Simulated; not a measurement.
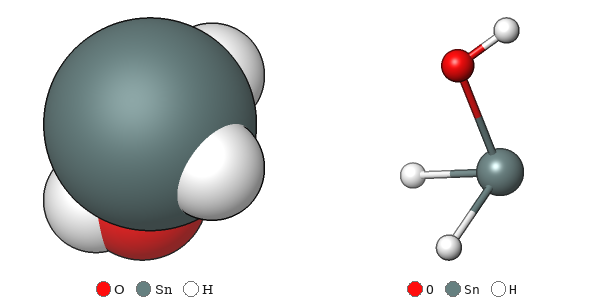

Simulated data, not a measurement (program: the program).

The same structure drawn twice, from different directions.

State: charge −1, singlet.

What is the molecular formula?

H3OSn(-), 5 atoms: 3 hydrogen, 1 oxygen and 1 tin.

What is the point group of this geometry?

Cs.

Run time: the PBE0-D4/def2-TZVPD run behind this (5 atoms in its input) took 12 s on 2 threads of Arm Neoverse V1. The host was shared with other jobs. The program was a development build.
